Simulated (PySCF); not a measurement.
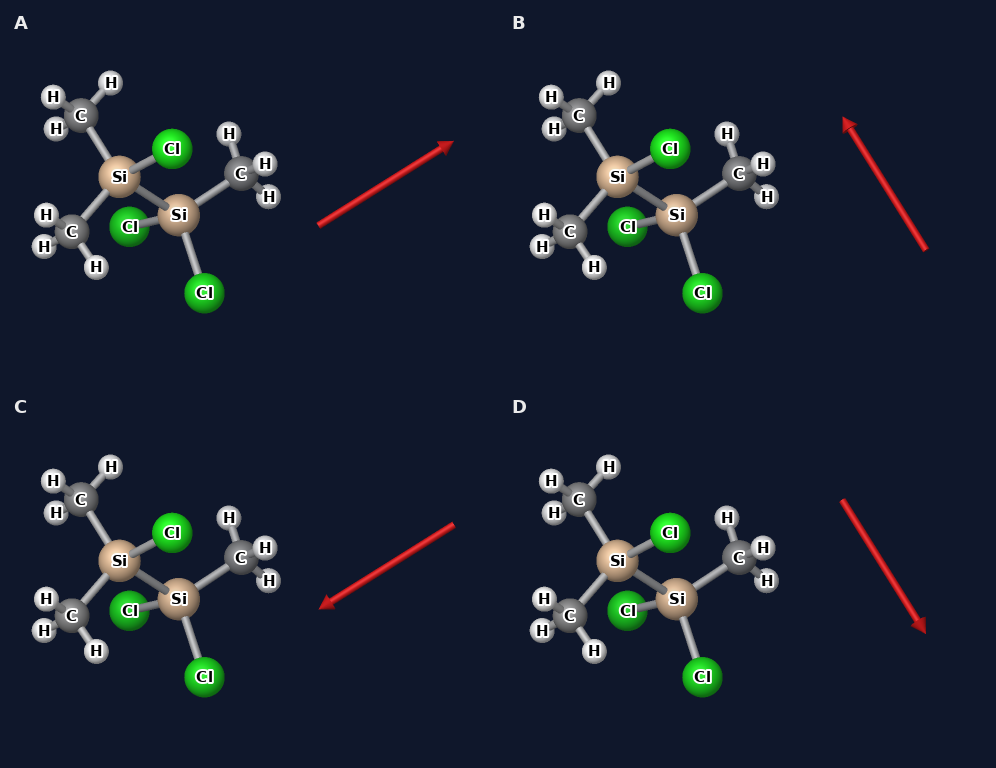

The same molecule four times, each with an arrow. The geometry was computed by an optimisation with PBE0-D3(BJ)/def2-SVP. No frequency run is at hand to confirm it as a minimum. Properties computed with PBE0/aug-cc-pVDZ, gas phase (PySCF 2.14.0).

> Which arrow points along the dipole moment, from the negative to the positive end?

B. The dipole moment is 1.86 D.

Time and hardware: the PBE0/aug-cc-pVDZ NMR shielding run behind this (17 atoms in its input) took 71 s of wall time on one thread (processor not recorded).
